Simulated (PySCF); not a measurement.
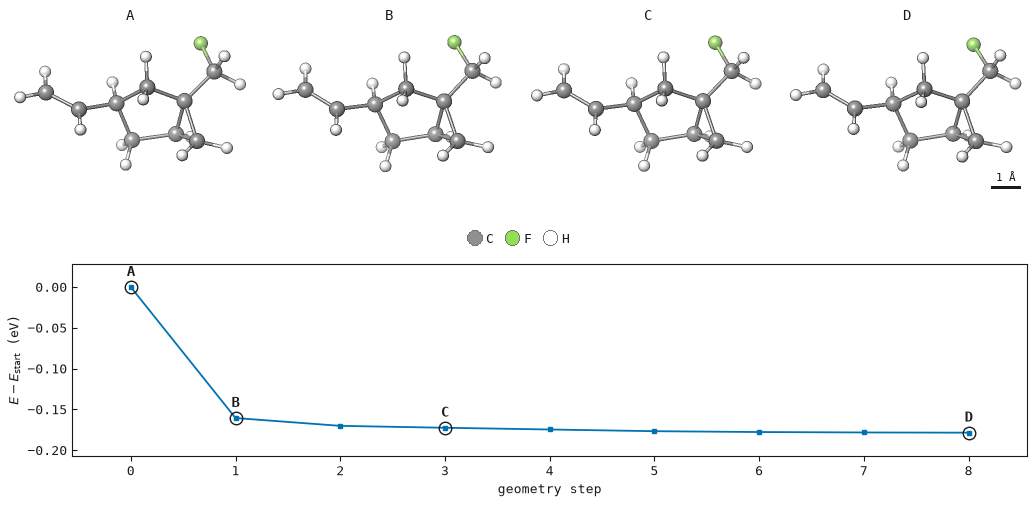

Frames of a relaxation of C9H13F, marked on the history of the run. A ball-and-stick model, seen face on.

The start comes from GFN2-xTB. Its atoms were then displaced at random by about 0.01 Å.

Computed with PySCF 2.14.0, density-fitted response routines, PBE0-D3(BJ)/def2-SVP geometry optimisation, gas phase. 

What happens along the run?

After 8 geometry steps the energy has fallen by 0.178 eV. The largest move after the best rigid fit is that of the F atom, 0.16 Å. Largest moves by element: F 0.16 Å, H 0.14 Å, C 0.10 Å. Among the contacts that change: C–C 1.551 → 1.520 Å, C–H 1.071 → 1.100 Å, C–C 1.518 → 1.544 Å, C–H 1.123 → 1.104 Å. Among the angles between lasting bonds that change: C–C–C 107.2° → 104.1°, C–C–C 111.6° → 114.5°, H–C–H 109.6° → 106.7°. From step 0 to 1: the F atom moves most (0.23 Å), energy −0.161 eV. From step 1 to 3: the F atom moves most (0.09 Å), energy −0.012 eV. From step 3 to 8: F and H atoms move most (0.12 Å), energy −0.006 eV.

| step | E − E(0), eV |
| --- | --- |
| 0 | 0.0000 |
| 1 | -0.1605 |
| 2 | -0.1701 |
| 3 | -0.1724 |
| 4 | -0.1746 |
| 5 | -0.1766 |
| 6 | -0.1777 |
| 7 | -0.1782 |
| 8 | -0.1785 |

Cost: the PBE0-D3(BJ)/def2-SVP geometry optimisation behind this (23 atoms in its input) took 2.3 min of wall time on one thread of Intel Xeon 6975P-C, with a peak memory of 0.88 GiB. The host was shared with other jobs.
